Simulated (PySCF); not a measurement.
# Run report: C3H9N2 (charge +1), spin–spin coupling calculation

C3H9N2, charge +1, computed with BP86/IGLO-II indirect spin-spin coupling, non-relativistic, IEF-PCM acetone (PySCF 2.14.0).

The geometry comes from this level: GFN2-xTB. It belongs to a series of runs on one base structure; here: solvent acetone; BP86/IGLO-II; guess huckel; conv 1e-11. Figures and captions count atoms from 1; the log counts them from 0 in places.

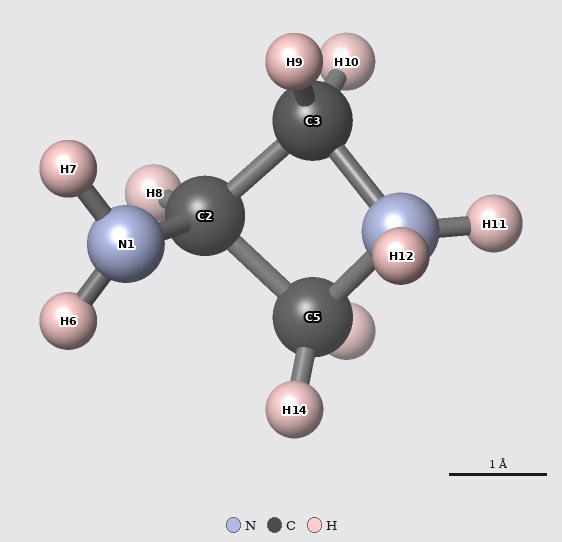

Fig. 1: The structure (ball-and-stick view, seen at a tilt; atoms are numbered from 1 in the order of the input). Bond lengths as drawn: C–C 1.54 Å, C–H 1.09 to 1.10 Å, C–N 1.44 to 1.49 Å and H–N 1.01 to 1.02 Å.

**Input**
```
{"job": {"kind": "j", "xc": "BP86", "basis": "IGLO-II", "solvent": "acetone", "scf": {"guess": "huckel", "conv": 1e-11}}, "charge": 1, "multiplicity": 1}
N      1.646468     0.477755    -0.110985
C      0.623933    -0.513791     0.093601
C     -0.443739     0.018608     1.074447
N     -1.256913     0.488774    -0.085819
C     -0.464085    -0.389814    -0.995802
H      2.235048     0.246035    -0.903273
H      2.249108     0.562304     0.699989
H      0.975006    -1.534224     0.290610
H     -0.121833     0.815185     1.741988
H     -0.958104    -0.761873     1.630599
H     -2.269692     0.342035    -0.047289
H     -1.073876     1.477309    -0.282664
H     -0.985099    -1.321393    -1.206305
H     -0.156900     0.092616    -1.921262
```

The first line tells a small driver script what to run in PySCF; the rest is the geometry in Å.

Hardware: 1 CPU thread, shared host.

Launched with:
```bash
OMP_NUM_THREADS=1 python <driver script> task.json out
```

**Output**
```
final grid: 103960 points
cycle   1  E = -225.1561539070  dE =  1.438e+00  |g| = 4.068e+00  |ddm| = 4.039e+00
cycle   2  E = -210.3080738770  dE =  1.485e+01  |g| = 6.568e+00  |ddm| = 1.939e+01
cycle   3  E = -228.8239756198  dE = -1.852e+01  |g| = 1.180e+00  |ddm| = 1.909e+01
cycle   4  E = -228.8792209764  dE = -5.525e-02  |g| = 1.088e+00  |ddm| = 1.269e+00
cycle   5  E = -229.1154506165  dE = -2.362e-01  |g| = 2.124e-01  |ddm| = 6.776e-01
cycle   6  E = -229.1234581829  dE = -8.008e-03  |g| = 5.945e-02  |ddm| = 1.810e-01
cycle   7  E = -229.1239122131  dE = -4.540e-04  |g| = 3.727e-02  |ddm| = 5.337e-02
cycle   8  E = -229.1241886644  dE = -2.765e-04  |g| = 4.558e-03  |ddm| = 2.443e-02
cycle   9  E = -229.1241915642  dE = -2.900e-06  |g| = 2.621e-03  |ddm| = 6.083e-03
cycle  10  E = -229.1241930585  dE = -1.494e-06  |g| = 5.080e-04  |ddm| = 2.215e-03
cycle  11  E = -229.1241931149  dE = -5.640e-08  |g| = 7.968e-05  |ddm| = 4.467e-04
cycle  12  E = -229.1241931163  dE = -1.394e-09  |g| = 8.771e-06  |ddm| = 7.846e-05
cycle  13  E = -229.1241931163  dE = -1.398e-11  |g| = 4.082e-06  |ddm| = 9.976e-06
cycle  14  E = -229.1241931163  dE = -2.899e-12  |g| = 1.439e-06  |ddm| = 3.542e-06
converged SCF energy = -229.1241931163

Indirect spin-spin couplings (Hz)
  i      j    bonds     total        FC       PSO       DSO        SD
  0 N    1 C    1     -1.425    -1.013     0.251    -0.092    -0.569
  0 N    2 C    2     -4.439    -4.450     0.033    -0.005    -0.017
  0 N    3 N    3     -0.140    -0.124    -0.007    -0.002    -0.007
  0 N    4 C    2     -4.466    -4.477     0.033    -0.005    -0.017
  0 N    5 H    1    -59.431   -56.585    -2.309    -0.291    -0.246
  0 N    6 H    1    -59.446   -56.600    -2.309    -0.291    -0.246
  0 N    7 H    2      0.549     0.538    -0.161     0.137     0.035
  0 N    8 H    3     -3.498    -3.436    -0.032    -0.052     0.021
  0 N    9 H    3     -4.213    -4.259    -0.143     0.188     0.002
  0 N   10 H    4      0.504     0.464    -0.179     0.215     0.004
  0 N   11 H    4      0.169     0.116     0.105    -0.053    -0.000
  0 N   12 H    3     -4.209    -4.255    -0.143     0.187     0.002
  0 N   13 H    3     -3.502    -3.440    -0.032    -0.052     0.021
  1 C    2 C    1     22.801    22.010     0.538     0.253         -
  1 C    3 N    2      0.661     0.535     0.087    -0.021     0.061
  1 C    4 C    1     22.782    21.991     0.538     0.253         -
  1 C    5 H    2     -1.268    -1.248     0.293    -0.313         -
  1 C    6 H    2     -1.257    -1.238     0.293    -0.312         -
  1 C    7 H    1    137.995   137.169    -0.293     1.119         -
  1 C    8 H    2     -3.391    -3.583     0.329    -0.136         -
  1 C    9 H    2     -1.212    -1.327     0.211    -0.096         -
  1 C   10 H    3      7.584     7.744     0.470    -0.630         -
  1 C   11 H    3      0.220     0.357     0.102    -0.240         -
  1 C   12 H    2     -1.194    -1.309     0.211    -0.096         -
  1 C   13 H    2     -3.410    -3.602     0.328    -0.135         -
  2 C    3 N    1     -0.911     1.378    -1.153    -0.093    -1.043
  2 C    4 C    2     -5.838    -5.656    -0.219     0.037         -
  2 C    5 H    3     13.312    13.381     0.517    -0.586         -
  2 C    6 H    3      1.830     1.872     0.006    -0.049         -
  2 C    7 H    2      2.348     2.334     0.162    -0.148         -
  2 C    8 H    1    136.650   136.137    -0.410     0.923         -
  2 C    9 H    1    133.580   133.004    -0.325     0.901         -
  2 C   10 H    2     -1.491    -1.745     0.704    -0.450         -
  2 C   11 H    2     -2.333    -2.576     0.547    -0.303         -
  2 C   12 H    3      0.423     0.537     0.125    -0.240         -
  2 C   13 H    3      5.321     5.445     0.414    -0.538         -
  3 N    4 C    1     -0.912     1.377    -1.154    -0.093    -1.043
  3 N    5 H    4      0.238     0.216    -0.156     0.157     0.021
  3 N    6 H    4      0.238     0.216    -0.156     0.157     0.021
  3 N    7 H    3     -4.805    -4.883    -0.153     0.198     0.032
  3 N    8 H    2      0.201     0.372    -0.243     0.079    -0.008
  3 N    9 H    2     -0.004     0.184    -0.249     0.070    -0.009
  3 N   10 H    1    -72.851   -71.349    -1.028    -0.342    -0.132
  3 N   11 H    1    -69.944   -68.417    -1.062    -0.362    -0.103
  3 N   12 H    2     -0.018     0.170    -0.250     0.071    -0.009
  3 N   13 H    2      0.199     0.370    -0.243     0.079    -0.008
  4 C    5 H    3      1.805     1.847     0.007    -0.050         -
  4 C    6 H    3     13.320    13.389     0.517    -0.586         -
  4 C    7 H    2      2.324     2.311     0.160    -0.147         -
  4 C    8 H    3      5.319     5.443     0.414    -0.538         -
  4 C    9 H    3      0.427     0.541     0.124    -0.239         -
  4 C   10 H    2     -1.501    -1.755     0.703    -0.449         -
  4 C   11 H    2     -2.332    -2.576     0.547    -0.303         -
  4 C   12 H    1    133.734   133.159    -0.325     0.901         -
  4 C   13 H    1    136.465   135.951    -0.409     0.923         -
  5 H    6 H    2     -8.936    -9.282     4.627    -4.281         -
  5 H    7 H    3      1.607     1.814     0.741    -0.947         -
  5 H    9 H    4      1.642     1.810     2.068    -2.237         -
  5 H   10 H    5     -0.245    -0.083     1.970    -2.132         -
  5 H   12 H    4     -0.434    -0.275     1.121    -1.280         -
  6 H    7 H    3      1.599     1.806     0.745    -0.952         -
  6 H    9 H    4     -0.435    -0.276     1.122    -1.281         -
  6 H   10 H    5     -0.245    -0.083     1.969    -2.131         -
  6 H   12 H    4      1.640     1.808     2.067    -2.236         -
  7 H    8 H    3      1.150     1.316     1.746    -1.912         -
  7 H    9 H    3      4.698     4.736    -0.148     0.111         -
  7 H   10 H    4      2.300     2.504     1.900    -2.104         -
  7 H   11 H    4     -0.985    -0.729     2.395    -2.650         -
  7 H   12 H    3      4.696     4.734    -0.149     0.112         -
  7 H   13 H    3      1.152     1.318     1.743    -1.909         -
  8 H    9 H    2    -11.014   -10.887     2.289    -2.416         -
  8 H   10 H    3      1.467     1.682     2.098    -2.313         -
  8 H   11 H    3      7.282     7.346    -0.265     0.200         -
  8 H   12 H    4     -0.890    -0.668     2.223    -2.446         -
  8 H   13 H    4      3.559     3.753     1.748    -1.942         -
  9 H   10 H    3      6.663     6.762     0.118    -0.217         -
  9 H   11 H    3      8.601     8.778     3.101    -3.278         -
  9 H   13 H    4     -0.891    -0.668     2.224    -2.446         -
 10 H   11 H    2    -10.493   -10.334     3.948    -4.107         -
 10 H   12 H    3      6.655     6.754     0.121    -0.220         -
 10 H   13 H    3      1.473     1.687     2.099    -2.313         -
 11 H   12 H    3      8.600     8.777     3.098    -3.275         -
 11 H   13 H    3      7.299     7.364    -0.265     0.201         -
 12 H   13 H    2    -11.071   -10.945     2.283    -2.409         -
```

**Summary**

- outcome: converged
- total energy: −229.124193 hartree
- HOMO: −6.10 eV
- LUMO: −0.12 eV
- wall time: 25 s
- peak memory: 0.64 GiB

**Remarks**

Settings chosen away from the usual ones: solvent acetone; BP86/IGLO-II; guess huckel; conv 1e-11.

Hardware used: one thread of Arm Neoverse N1. The machine was shared with other jobs.
